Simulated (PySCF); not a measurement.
ZnCl (charge −1)

```xyz
2

Zn    0.0000    0.0000   -0.8840
Cl    0.0000    0.0000    1.6160
```

Computed with PBE0/def2-TZVPPD, non-relativistic Hamiltonian with scalar-relativistic core potentials where named, at a bond length of 2.500 Å (PySCF).

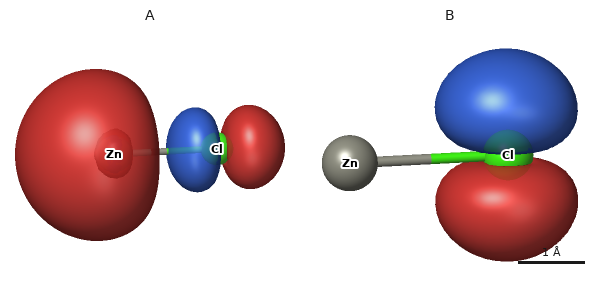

Figure 1. Two frontier orbitals, each drawn at the value that holds 80 % of its norm (red and blue are the two phases), in no order; of a degenerate pair one member is drawn.

Name the orbitals and rank them from lowest to highest energy.

Answer. Orbital B: π, occupied, −2.71 eV; mainly on Cl (100 %).
Orbital A: σ, occupied, −0.45 eV; mainly on Zn (85 %).

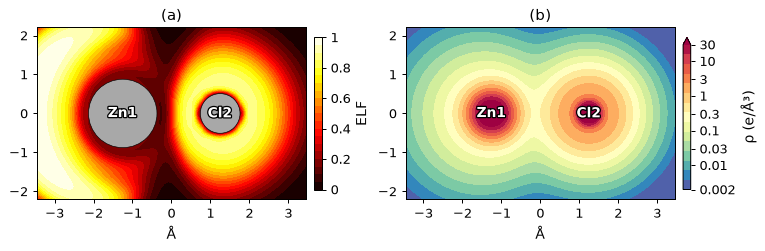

Figure 2. (a) ELF; (b) electron density on a plane that holds the molecular axis. Grey discs cover the atomic cores in the ELF map.

Interpret the plot.

Answer. The section cuts through Zn and Cl sites. Zn–Cl (2.50 Å): ρ at the midpoint is about 0.33 e/Å³, with its minimum of 0.3 e/Å³ about 1.1 Å from Zn; the ELF peaks at about 0.85 in the valence shell of Cl, 0.8 Å from its nucleus, and is about 0.35 at the midpoint. The ELF also peaks beside Cl2, away from the bonds: lone-pair regions.
